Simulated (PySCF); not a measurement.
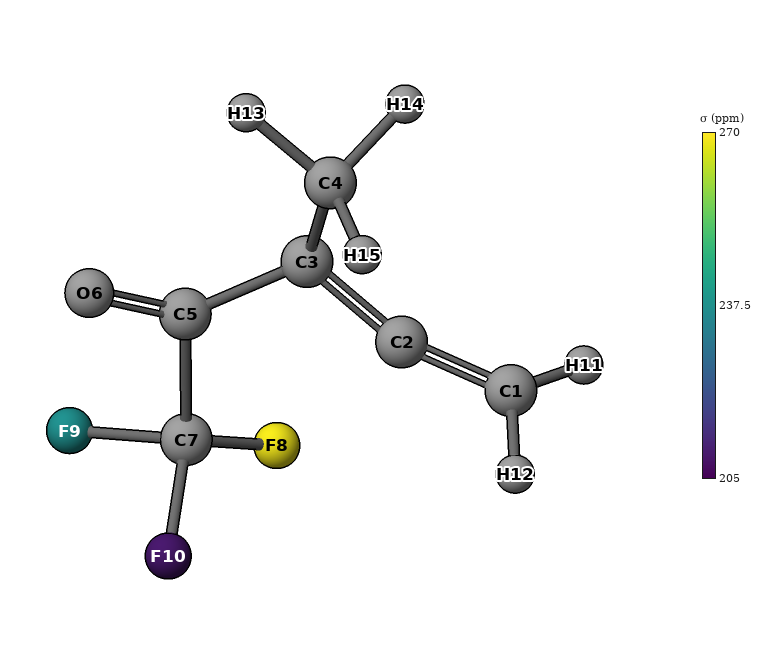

Atoms are coloured by their isotropic NMR shieldings (F only, the others grey). Geometry: a frame of a GFN2-xTB molecular-dynamics simulation, not a minimum. Method: GIAO PBE0/pcSseg-1 NMR shielding, non-relativistic, gas phase (PySCF 2.14.0).

List the isotropic NMR shieldings of the F atoms.

```json
{"atom": "F8", "σ (ppm)": "268.6"}
{"atom": "F9", "σ (ppm)": "237.0"}
{"atom": "F10", "σ (ppm)": "209.5"}
```

Cost: the PBE0/pcSseg-1 NMR shielding run behind this (15 atoms in its input) took 80 s on one thread (processor not recorded).
